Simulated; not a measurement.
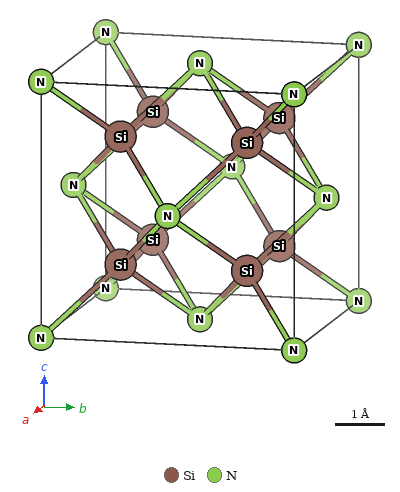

**Figure 1.** The structure (ball-and-stick view of the cell 4 times as large as that of the calculation, set on its symmetry axes, seen slightly off an axis).

**Single-point calculation, with input and output: Si$_{2}$N**

System: Si$_{2}$N (3 atoms in the cell).
Method: DFT, PBE, plane waves, PAW, no spin polarisation.

The structure was made by swapping elements on the sites of another compound; it need not be a known phase.

## What the program printed
```
Engine: dft, x86_64-unknown-linux-gnu
Pseudopotentials: kind: paw
Pseudopotential: Si, paw, valence charge 4, recommended cutoff 420 eV (normal), Si.paw
Pseudopotential: N, paw, valence charge 5, recommended cutoff 420 eV (normal), N.paw
Functional definition: PBE
  parameter kappa = 0.804
  parameter beta = 0.06672455060314922
  exchange = pbe_x(kappa = kappa, mu = beta*pi^2/3)
  correlation = pbe_c(beta = beta)
Crystal: 3 atoms, lattice volume = 39.819 Å³
Basis set: ecut = 420 eV, 749 PW (Γ), exchange–correlation on 54×54×54 points (8 copies of the dense FFT grid, shifted against one another)
Bands: 11, of which v1, the nominal top of the filled ones, is band 7 counted from 1 (6 counted from 0)
Symmetry: 48 space group operations
Space group: Fm-3m (ITA 225), of the structure as read, at distance tolerance 3.4e-5 Å
k-points: 104 of 2744
Non-local potential: Si, projectors of the file, l = 0: 2, l = 1: 2, l = 2: 2
Non-local potential: N, projectors of the file, l = 0: 2, l = 1: 2, l = 2: 1
PAW form: soft (Blöchl's): semilocal exchange-correlation on the pseudo side does not see the compensation charge
PAW one-centre angular grid: Si, 110 points (default); XC on 64 Gauss nodes
PAW one-centre angular grid: N, 110 points (default); XC on 64 Gauss nodes
Initial density: superposition of atomic densities (neutral atoms: chi_scale 0, normalization atom), corrected by the library's trained network
Initial wavefunctions: pseudopotential atomic-orbital guess
Functional: x = pbe(κ = 0.804, μ = 0.2195149727645171), c = pbe(β = 0.06672455060314922)
SCF iter   1: F=—  HF=-1651.273482 eV  |F-HF|=—  |Δ(HF+E_count)|=         —  Δρ=7.19e-3  dr2=3.17e-2  ethr=1.77e-3  ⟨swp⟩=5.3  Hψ=7647  notcnv=0
preconditioner: auto → none  [metal: Δε(μ)=0.005 eV  Ē_g=9.680 eV  σ=0.100 eV  W_gap=0.03  n_scr=8 (ndim 8)  ℏωp=21.2 eV  f_vac=0.000  D(μ)=3.02/eV (n_scr^D=26)  sad-step TF]
SCF iter   2: F=—  HF=-1651.271255 eV  |F-HF|=—  |Δ(HF+E_count)|=   2.23e-3  Δρ=5.30e-3  dr2=1.77e-2  ethr=2.44e-4  ⟨swp⟩=1.0  Hψ=1976  notcnv=0
SCF iter   3: F=—  HF=-1651.268609 eV  |F-HF|=—  |Δ(HF+E_count)|=   2.65e-3  Δρ=1.49e-3  dr2=1.45e-3  ethr=1.36e-4  ⟨swp⟩=1.0  Hψ=1123  notcnv=0
SCF iter   4: F=—  HF=-1651.268397 eV  |F-HF|=—  |Δ(HF+E_count)|=   2.12e-4  Δρ=1.33e-4  dr2=8.65e-6  ethr=1.11e-5  ⟨swp⟩=1.3  Hψ=1214  notcnv=0
SCF iter   5: F=—  HF=-1651.268398 eV  |F-HF|=—  |Δ(HF+E_count)|=   4.39e-7  Δρ=2.84e-5  dr2=3.57e-7  ethr=6.65e-8  ⟨swp⟩=2.4  Hψ=1670  notcnv=0
SCF iter   6: F=-1651.268398 eV  HF=-1651.268398 eV  |F-HF|=1.71e-9  |Δ(HF+E_count)|=   1.14e-8  Δρ=2.47e-6  dr2=7.92e-10  ethr=7.69e-10  ⟨swp⟩=5.7  Hψ=5413  notcnv=0
SCF 1 converged in 6 iterations: F = -1651.268398 eV  dr2 = 7.92e-10
  greatest PAW one-centre occupation: 0.850 electrons in one spin orbital (limit 2), on the N atom at site 2 (counted from 0), in its partial waves of l = 0
SCF converged after 6 iterations
Free energy (F): -1651.268398 eV
Harris-Foulkes:  -1651.268398 eV  (|F-HF|=1.71e-9)
Internal energy: -1651.252653 eV  (E = F + TS)
E sigma→0 (E₀):  -1651.260526 eV
Entropy (-TS):   -0.015744 eV (-5.248 meV/atom)
Fermi energy:    9.277989 eV
--- Per-component energies (eV) ---
  E_band       = 33.975745
  E_kinetic    = 203.062541
  E_local      = -231.832614  (includes V_loc(G=0)·N_el)
  E_nonlocal   = 98.474748
  E_hartree    = 76.764593
  E_xc         = -169.717768
  E_vxc        = -168.724909  (∫ρ·V_xc dr)
  E_paw        = -1149.362056  (= ΣΔE_a)
  E_vpaw       = -20.533021  (= ΣTr[D̂ρ^β])
  E_aug_tail   = 0.000096  (compensation charges beyond the density's cutoff)
  E_ewald      = -478.642194
  E_smearing   = -0.015744  (= −TS)
  E_closure    = 0.000000  (closes the sum)
  Σ components = -1651.268398   (vs F -1651.268398, Δ=0.00e0)
--- Forces (eV/Å), atoms counted from 1 ---
  atom   1  Si     0.00000000     0.00000000    -0.00000000
  atom   2  Si     0.00000000     0.00000000     0.00000000
  atom   3  N     -0.00000000    -0.00000000     0.00000000
  max |Σ_I F_I| component: 1.48e-16 eV/Å
--- Stress (GPa, compression-positive) ---
        0.003347      -0.000000       0.000000
        0.000000       0.003347       0.000000
       -0.000000       0.000000       0.003347
  P = ⅓ Tr σ = 0.0033 GPa (0.033 kbar)
--- Band table (eV; the first three rows and the last of 104) ---
  k-point 0: bands = ["-7.7505", "2.2088", "5.0914", "5.0914", "5.0914", "8.4899", "8.4899", "8.4899", "9.4625", "14.5086", "14.5086"]
  k-point 1: bands = ["-7.7033", "2.0120", "5.0282", "5.0282", "5.0925", "7.9812", "8.5952", "8.5952", "10.2681", "13.8297", "13.8297"]
  k-point 2: bands = ["-7.5653", "1.5087", "4.8707", "4.8707", "4.9103", "7.7511", "8.8523", "8.8523", "11.3823", "13.1097", "13.1097"]
  k-point 103: bands = ["-6.0364", "-0.1740", "0.4692", "2.1794", "7.7475", "7.9185", "9.0308", "9.2805", "12.6116", "13.1863", "17.5334"]
```

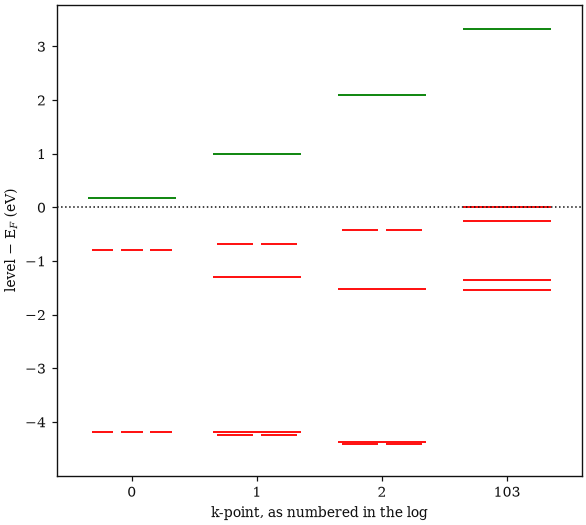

**Figure 2.** Kohn–Sham levels near the Fermi level (dotted) at the few k-points that the log prints; levels within 0.02 eV of each other stand side by side. The system is metallic on the full mesh.

The run was set up as follows.

## Input
```yaml
crystal:
  lattice:
    - [0.0, 2.7103263404, 2.7103263404]
    - [2.7103263404, 0.0, 2.7103263404]
    - [2.7103263404, 2.7103263404, 0.0]
  atoms:
    - { symbol: Si, position: [0.25, 0.25, 0.25] }
    - { symbol: Si, position: [0.75, 0.75, 0.75] }
    - { symbol: "N", position: [0.0, 0.0, 0.0] }
basis:
  ecutwfc: 420
kpoints:
  mp_grid: { grid: [14, 14, 14] }
hamiltonian:
  xc: pbe
scf:
  occupations: { method: gaussian, width: 0.1 }
  lower_state_search: "off"
output:
  forces: true
  eigenvalues: true
  stress: true
```

Launch command:
```bash
dft run input.yaml --threads 1 --pin off --max-ram 2560MiB --backend cpu --events-out ev --progress --plain --runs-dir out
```

## Key numbers

```csv
quantity,value
outcome,converged
space group (tolerance 0.01 Å),Fm-3m (225)
electrons treated,13
free energy,−1651.2684 eV
Fermi energy,9.278 eV
gap on the k-point mesh,none (metallic)
pressure,0.00 GPa
largest force (length of the vector),under 0.001 eV/Å
hardware,"1 thread of Intel Xeon (Granite Rapids), 192 GiB of memory available, shared host"
wall time,1.3 s
peak memory,0.35 GiB
```

Settings chosen away from the usual ones: scf.lower_state_search set to off. The cell holds an odd number of electrons but the run has no spin polarisation, so it comes out as a metal.
